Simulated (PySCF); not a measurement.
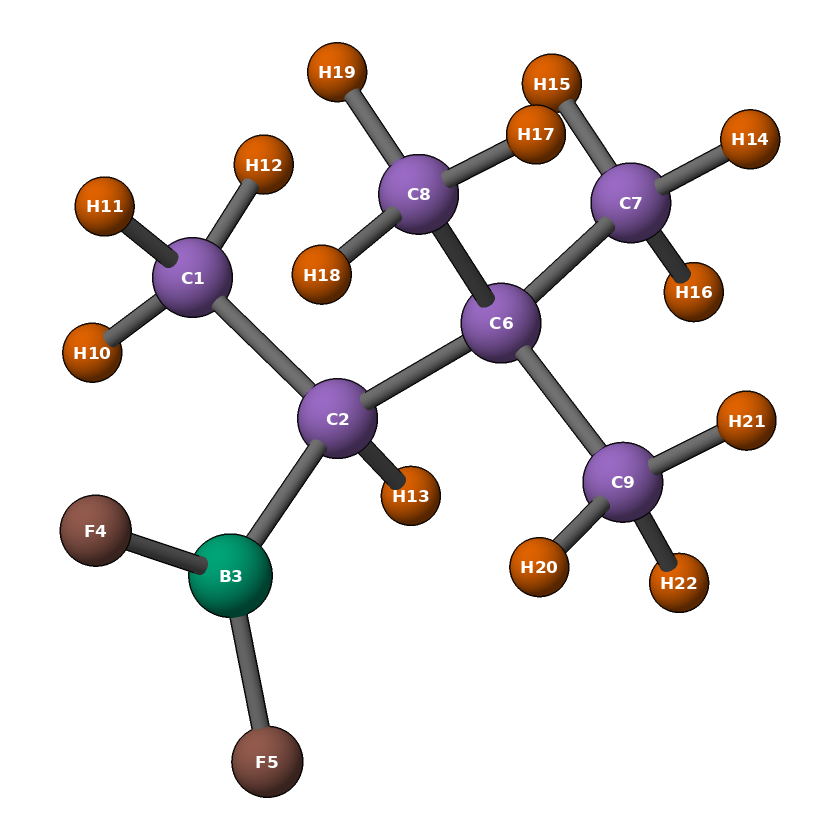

The questions are on ESP-fitted charges. The computed structure is the end point of a PBE0-D3(BJ)/def2-SVP optimisation. No frequency run is at hand to confirm it as a minimum. Level of theory: PBE0/pcSseg-1 in benzene (IEF-PCM) (PySCF 2.14.0).

List the ESP-fitted charges.

| atom | value (e) |
| --- | --- |
| C1 | −0.43 |
| C2 | 0.01 |
| B3 | 0.69 |
| F4 | −0.32 |
| F5 | −0.33 |
| C6 | 0.64 |
| C7 | −0.56 |
| C8 | −0.60 |
| C9 | −0.56 |
| H10 | 0.11 |
| H11 | 0.10 |
| H12 | 0.11 |
| H13 | −0.02 |
| H14 | 0.13 |
| H15 | 0.13 |
| H16 | 0.12 |
| H17 | 0.14 |
| H18 | 0.12 |
| H19 | 0.14 |
| H20 | 0.12 |
| H21 | 0.14 |
| H22 | 0.11 |

Run time: the PBE0/pcSseg-1 NMR shielding run behind this (22 atoms in its input) took 57 s (wall time) on one thread (processor not recorded).
